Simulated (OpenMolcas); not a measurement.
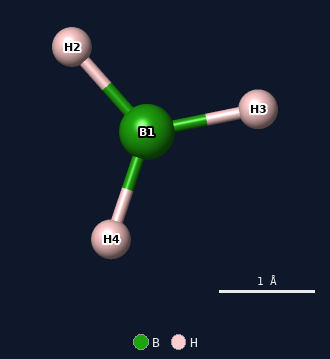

Figure 1. The structure (ball-and-stick view, seen on its broad side; atoms are numbered from 1 in the order of the input).

# Single-point calculation of BH₃

BH₃, multiplicity 3, computed with NEVPT2/3-21G (OpenMolcas 26.06).

The geometry is that of the parent species in another charge or spin state. The geometry comes from this level: PBE0-D4/def2-TZVP.

### Input file
```
* BH3 NEVPT2
>>> EXPORT MOLCAS_PRINT=2
&GATEWAY
BasLib = $CurrDir
Coord
4
bohr
B      0.02626719    -0.02853486    -0.00963760
H      1.85608900     0.72130846     1.07487622
H     -0.52194236    -2.21438107     0.08125822
H     -1.25553404     1.40765699    -1.18466931
Basis = 3-21G
Group = NoSym
&SEWARD
&RASSCF
FileOrb = $CurrDir/step2.RasOrb
Spin = 3
Nactel = 6 0 0
Inactive = 1
Ras2 = 7
OrbListing = Nothing
&CASPT2
SC-NEVPT2
Frozen = 1
```

Hardware: 1 thread of Arm Neoverse V1, 112 GiB of memory available, shared host.

Launch command:
```bash
export MOLCAS_MEM=1860
pymolcas step5.inp > step5.log
```

### Log
```
--- Start Module: gateway ---

                                              &GATEWAY

                       available to each process: 1.9 GB of memory, 1 thread

 Basis Set     1 Label: B.3-21G
 Basis set is read from library:.
 basistype.tbl is not found

 Basis Set     2 Label: H.3-21G
 Basis set is read from library:.
 basistype.tbl is not found

++    Symmetry information:
      ---------------------

                    Character Table for C1

                             E
                    a        1  x, y, xy, Rz, z, xz, Ry, yz, Rx, I
--

++    Basis set information:
      ----------------------

      Basis set label: B.3-21G.........

      Electronic valence basis set:
      ------------------
      Associated Effective Charge   5.000000 au
      Associated Actual Charge      5.000000 au
      Nuclear Model: Point charge

      Shell  nPrim  nBasis  Cartesian Spherical Contaminant
         s       6       3        X
         p       3       2        X

      Basis set label: H.3-21G.........

      Electronic valence basis set:
      ------------------
      Associated Effective Charge   1.000000 au
      Associated Actual Charge      1.000000 au
      Nuclear Model: Point charge

      Shell  nPrim  nBasis  Cartesian Spherical Contaminant
         s       3       2        X
--

++    Molecular structure info:
      -------------------------

                    ************************************************
                    **** Cartesian Coordinates / bohr, angstrom ****
                    ************************************************

     Center  Label                x              y              z                     x              y              z
        1      B1               0.026267      -0.028535      -0.009638              0.013900      -0.015100      -0.005100
        2      H2               1.856089       0.721308       1.074876              0.982200       0.381700       0.568800
        3      H3              -0.521942      -2.214381       0.081258             -0.276200      -1.171800       0.043000
        4      H4              -1.255534       1.407657      -1.184669             -0.664400       0.744900      -0.626900

                    ***************************************
                    *    InterNuclear Distances / bohr    *
                    ***************************************

               1 B1            2 H2            3 H3            4 H4
    1 B1       0.000000
    2 H2       2.255368        0.000000
    3 H3       2.255376        3.906480        0.000000
    4 H4       2.255296        3.906254        3.906391        0.000000

                    *******************************************
                    *    InterNuclear Distances / angstrom    *
                    *******************************************

               1 B1            2 H2            3 H3            4 H4
    1 B1       0.000000
    2 H2       1.193489        0.000000
    3 H3       1.193493        2.067220        0.000000
    4 H4       1.193451        2.067100        2.067173        0.000000

                    **************************************
                    *    Valence Bond Angles / degree    *
                    **************************************
                          Atom centers                 Phi
                      2 H2       1 B1       3 H3       120.00
                      2 H2       1 B1       4 H4       120.00
                      3 H3       1 B1       4 H4       120.00
--

            Nuclear Potential Energy              7.41883824 au

--- Stop Module: gateway /rc=_RC_ALL_IS_WELL_ ---

--- Start Module: seward ---

                                              &SEWARD

                       available to each process: 1.9 GB of memory, 1 thread

               SEWARD will generate:
                  Multipole Moment integrals up to order  2
                  Kinetic Energy integrals
                  Nuclear Attraction integrals (point charge)
                  One-Electron Hamiltonian integrals
                  Velocity integrals
                  Orbital angular momentum around (  0.0263  -0.0285  -0.0096 )
                  Velocity quadrupole around (  0.0263  -0.0285  -0.0096 )
                  Two-Electron Repulsion integrals

                   Integrals are discarded if absolute value <: 1.00E-14
                   Integral cutoff threshold is set to       <: 1.00E-16

            Nuclear Potential Energy              7.41883824 au

      Basis set specifications :
      Symmetry species         a
      Basis functions           15

--- Stop Module: seward /rc=_RC_ALL_IS_WELL_ ---

--- Start Module: rasscf ---

                                              &RASSCF

                       available to each process: 1.9 GB of memory, 1 thread

      Header of the ONEINT file:
      --------------------------

      OrdInt status: non-squared

      Cartesian coordinates in angstrom:
      -----------------------------------------------------
      No.  Label        X            Y            Z
      -----------------------------------------------------
       1   B1         0.01390000  -0.01510000  -0.00510000
       2   H2         0.98220000   0.38170000   0.56880000
       3   H3        -0.27620000  -1.17180000   0.04300000
       4   H4        -0.66440000   0.74490000  -0.62690000
      -----------------------------------------------------
      Nuclear repulsion energy =    7.41883824

++    Wave function specifications:
      -----------------------------

      Number of closed shell electrons           2
      Number of electrons in active shells       6
      Max number of holes in RAS1 space          0
      Max nr of electrons in RAS3 space          0
      Number of inactive orbitals                1
      Number of active orbitals                  7
      Number of secondary orbitals               7
      Spin quantum number                      1.0
      State symmetry                             1
--

++    Orbital specifications:
      -----------------------

      Symmetry species                           1
                                                 a
      Frozen orbitals                            0
      Inactive orbitals                          1
      Active orbitals                            7
      RAS1 orbitals                              0
      RAS2 orbitals                              7
      RAS3 orbitals                              0
      Secondary orbitals                         7
      Deleted orbitals                           0
      Number of basis functions                 15
--

++    CI expansion specifications:
      ----------------------------

      Number of CSFs                           588
      Number of determinants                   735
      Number of root(s) required                 1
      Root chosen for geometry opt.              1
      CI root used                               1

      highest root included in the CI            1
      max. size of the explicit Hamiltonian    200
--

++    Optimization specifications:
      ----------------------------

      RASSCF algorithm: Conventional
      Maximum number of macro iterations       200
      Maximum number of SX iterations          100
      Threshold for RASSCF energy            1.000E-08
      Threshold for max MO rotation          1.000E-01
      Threshold for max BLB element          1.000E-04
      Level shift parameter                  5.000E-01
      Make Quasi-Newton update
--

      The MO-coefficients are taken from the file:
      step2.RasOrb
      Title: RASSCF average (pseudo-natural) orbitals

      Total molecular charge    0.00

      ************************************************************************************************************************
      *                                            Wave function control section                                             *
      ************************************************************************************************************************

                                         RASSCF iterations: Energy and convergence statistics
                                         ----------------------------------------------------

          iter iter root      energy       change     param      element    value   shift minimum  type update hh:mm:ss
 Nr of preliminary CI iterations:   4
        1   1    3    1   -26.08091401    0.00E+00  -9.76E-05    4  13 1  2.77E-05   0.00   0.00    SX    NO    0:00:00
        2   1    3    1   -26.08091402   -2.22E-09   4.25E-05    2  10 1  3.89E-06   0.00   0.00    SX    NO    0:00:00
        3   1    3    1   -26.08091402   -1.72E-10  -1.84E-05    2  10 1  1.14E-06   0.00   0.00    SX    NO    0:00:00
        4   4    3    1   -26.08091416   -1.39E-07*  4.87E-05    4  13 1 -2.39E-05   0.00   0.00    SX    NO    0:00:00
        5   1    3    1   -26.08091416   -2.14E-09   3.13E-05    1  10 1 -1.83E-05   0.00   1.21    QN   YES    0:00:00
      Convergence after  5 iterations
        6   1    3    1   -26.08091416   -1.96E-10   3.13E-05    1  10 1  2.59E-06   0.00   1.21    QN   YES    0:00:00

      ************************************************************************************************************************
                                                      Wave function printout:
                       occupation of active orbitals, and spin coupling of open shells (u,d: Spin up or down)
      ************************************************************************************************************************

      Note: transformation to natural orbitals
      has been made, which may change the order of the CSFs.

      printout of CI-coefficients larger than  0.05 for root  1
      energy=     -26.080914
      conf/sym  1111111     Coeff  Weight
             1  22uu000  -0.97863 0.95772
            22  u2duu00  -0.07043 0.00496
            27  202u00u  -0.06985 0.00488
            29  ud2u0u0   0.05337 0.00285
            39  u2ud00u   0.07537 0.00568
           187  20uu020   0.05705 0.00326
           192  20uu002   0.05303 0.00281
           200  uduu0ud  -0.05889 0.00347

      Natural orbitals and occupation numbers for root  1
      sym 1:   1.969994   1.962612   1.006882   1.000000   0.011225   0.021098   0.028189

      ************************************************************************************************************************
      *                                                    Final results                                                     *
      ************************************************************************************************************************

++    Final optimization conditions:
      ------------------------------

      Average CI energy                             -26.08091416
      RASSCF energy for state  1                    -26.08091416
      Super-CI energy                                -0.00000000
      RASSCF energy change                            0.00000000
      Max change in MO coefficients              -5.654E-05
      Max non-diagonal density matrix element     3.134E-05
      Maximum BLB matrix element                  2.595E-06
      (orbital pair   1,  10 in symmetry   1)
      Norm of electronic gradient            4.215E-06
--

      Final state energy(ies):
      ------------------------

::    RASSCF root number  1 Total energy:    -26.08091416
      Von Neumann Entropy (Root   1) =  1.24456

      Mulliken population analysis for root number:  1
      -----------------------------------------------

++    Molecular charges:
      ------------------

      Mulliken charges per centre
      ---------------------------

                B1      H2      H3      H4
      Total    5.3920  0.7599  0.9248  0.9233

      N-E     -0.3920  0.2401  0.0752  0.0767

      Total electronic charge=    8.000000

      Total            charge=   -0.000000
--

      Expectation values of various properties for root number:  1
      -----------------------------------------------------------

++    Molecular properties:
      ---------------------

      Charge (e):
                      =   -0.0000
      Dipole Moment (debye):
      Origin of the operator (angstrom)=    0.0139   -0.0151   -0.0051
                   X=  9.1999E-01               Y=  3.8582E-01               Z=  5.4366E-01           Total=  1.1361E+00
      Quadrupole Moment (debye*angstrom):
      Origin of the operator (angstrom)=    0.0139   -0.0151   -0.0051
                  XX= -7.8620E+00              XY=  9.5662E-01              XZ=  1.9155E+00              YY= -9.0571E+00
                  YZ=  2.4265E-01              ZZ= -9.7294E+00
      In traceless form (debye*angstrom)
                  XX=  1.5313E+00              XY=  1.4349E+00              XZ=  2.8732E+00              YY= -2.6145E-01
                  YZ=  3.6397E-01              ZZ= -1.2698E+00
--

      Mulliken spin population analysis for root number:  1
      ---------------------------------------------------

++    Molecular charges:
      ------------------

      Mulliken spin population per centre
      ---------------------------

                B1      H2      H3      H4
      Total    1.3809  0.5484  0.0332  0.0375

      Total electronic spin=    2.000000
--

      Average orbitals are written to the RASORB file
      Natural orbitals for root   1 are written to the RASORB.1 file
      Spin density orbitals for root   1 are written to the SPDORB.1 file

--- Stop Module: rasscf /rc=_RC_ALL_IS_WELL_ ---

--- Start Module: caspt2 ---

                                              &CASPT2

                       available to each process: 1.9 GB of memory, 1 thread

 ###############################################################################
 ###    WARNING: User changed nr of frozen orbitals.                         ###
 ###############################################################################

++    Wave function specifications:
      -----------------------------

      Number of closed shell electrons           0
      Number of electrons in active shells       6
      Max number of holes in RAS1 space          0
      Max number of electrons in RAS3 space      0
      Number of inactive orbitals                0
      Number of active orbitals                  7
      Number of secondary orbitals               7
      Spin quantum number                      1.0
      State symmetry                             1
      Number of CSFs                           588
      Number of CASSCF root(s) available         1
      NEVPT2 state passed to geometry opt.       1
      A file JOBMIX will be created
      This is a CASSCF or RASSCF reference function
--

++    Orbital specifications:
      -----------------------

      Symmetry species                           1
                                                 a
      Frozen orbitals                            1
      Inactive orbitals                          0
      Active orbitals                            7
      Secondary orbitals                         7
      Deleted orbitals                           0
      Number of basis functions                 15
--

++    NEVPT2 specifications:
      ----------------------

      Type of calculation                        SS-NEVPT2
      Internal contraction for energies          partially and strongly contracted
                                                 (PC-NEVPT2 and SC-NEVPT2)
      Denominator threshold for SC-NEVPT2        1.00E-09
      Fock operator                              state-specific
      0th-order Hamiltonian                      DYALL
      IPEA shift                                 0.00
      Real shift                                 0.00
      Imaginary shift                            0.00
      The input orbitals will be transformed to quasi-canonical
--

--------------------------------------------------------------------------------
 Estimated memory requirements:
  POLY3 :                   303210
  RHS:                      314190
  SIGMA :                   259604
  PRPCTL:                        0
 Available workspace:    232482369

++ NEVPT2 computation for group   1

********************************************************************************
 Multi-State initialization phase begins for group   1
--------------------------------------------------------------------------------
********************************************************************************
 Compute H0 matrices for state    1
--------------------------------------------------------------------------------
--------------------------------------------------------------------------------
 H0 matrices have been computed.

********************************************************************************
  NEVPT2 EQUATION SOLUTION
--------------------------------------------------------------------------------

  Total nr of NEVPT2 parameters:
   Before reduction:        3626
   After  reduction:        3570

 Variance of |WF0>:       0.0518750488
-----------------------------------------------------------------------------------------------------------------------------

  FINAL PC-NEVPT2 RESULT:

      Reference energy:         -26.0809141576
      E2 (Non-variational):      -0.0208126456
      E2 (Variational):          -0.0208126456
      Total energy:             -26.1017268031
      Residual norm:              0.0000000000
      Reference weight:           0.99081

      Contributions to the PC-NEVPT2 correlation energy
      Active & Virtual Only:         -0.0208126456
      One Inactive Excited:           0.0000000000
      Two Inactive Excited:           0.0000000000

  FINAL SC-NEVPT2 RESULT:

      Reference energy:         -26.0809141576
      E2 (Non-variational):      -0.0205191087
      E2 (Variational):          -0.0205191087
      Total energy:             -26.1014332663
      Residual norm:              0.0000000000
      Reference weight:           0.99148

      Contributions to the SC-NEVPT2 correlation energy
      Active & Virtual only:         -0.0205191087
      One Inactive Excited:           0.0000000000
      Two Inactive Excited:           0.0000000000

   (Skip denominator check etc. with SC-NEVPT2 wavefunction)

   (Skipping property calculation,
    use PROP keyword to activate)
--

  Total SC-NEVPT2 energies:
::    SC-NEVPT2 Root  1     Total energy:    -26.10143327

  A NEW JOBIPH FILE NAMED 'JOBMIX' IS PREPARED.
********************************************************************************
--- Stop Module: caspt2 /rc=_RC_ALL_IS_WELL_ ---

.##################.
.# Happy landing! #.
.##################.

    Timing: Wall=1.98 User=1.59 System=0.35
```

### Key numbers

```json
{"quantity": "outcome", "value": "converged"}
{"quantity": "total energy", "value": "−26.101433 hartree"}
{"quantity": "basis functions", "value": "15"}
{"quantity": "wall time", "value": "2.2 s"}
{"quantity": "peak memory", "value": "0.37 GiB"}
```
